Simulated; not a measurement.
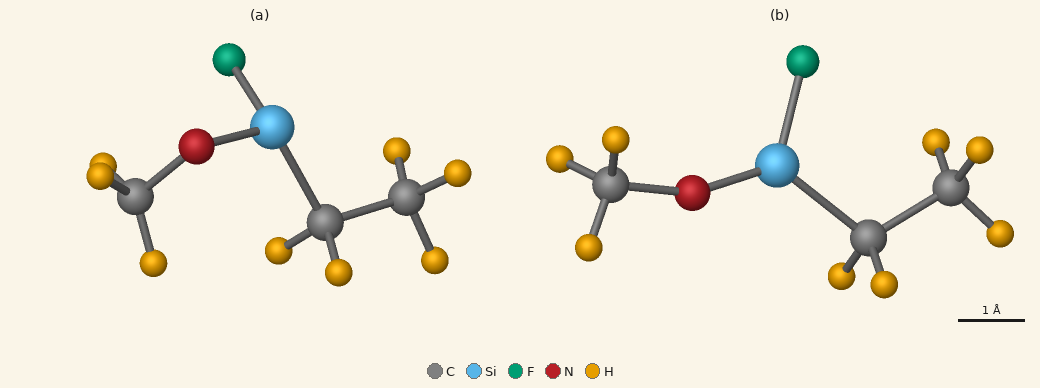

The structure of C3H8FNSi before (left) and after (right) a relaxation, at one scale.

A ball-and-stick model, seen at a tilt.

The run was meant to prepare an end point of a later path (hydrogen shift) calculation, from a guessed geometry; whether the relaxed structure still is that end point isn't judged here.

Theory: RHF/6-31G. Settings: no spin polarisation; force threshold 0.02 eV/Å; at most 50 steps.

Describe what moved and what it gained.

The atom that moves furthest after the best rigid fit is an H atom (1.71 Å). By element the largest moves are H 1.71 Å, N 1.22 Å, C 0.86 Å, Si 0.84 Å, F 0.83 Å. Among the contacts that change: C–Si 2.366 → 2.935 Å, N–Si 1.648 → 1.562 Å, C–H 1.018 → 1.082 Å, C–H 1.145 → 1.084 Å. Bond angles that change, for instance: Si–N–C 100.9° → 159.2°, N–C–H 74.6° → 111.7°, F–Si–N 107.7° → 124.6°. Among other motions, groups turn about C–N by about 115°. The energy falls by 111.7 kcal/mol in 18 geometry steps. Largest force component: 6.5 eV/Å at the start, 0.02 eV/Å at the end.

Time and hardware: the run behind this (14 atoms in its input) took 46 s of wall time on one thread of Arm Neoverse V2. Command: `dft run input.yaml --threads 1 --pin off --max-ram 2048MiB --backend cpu --events-out ev --progress --plain --runs-dir out`. The host was shared, and the program was a development build.
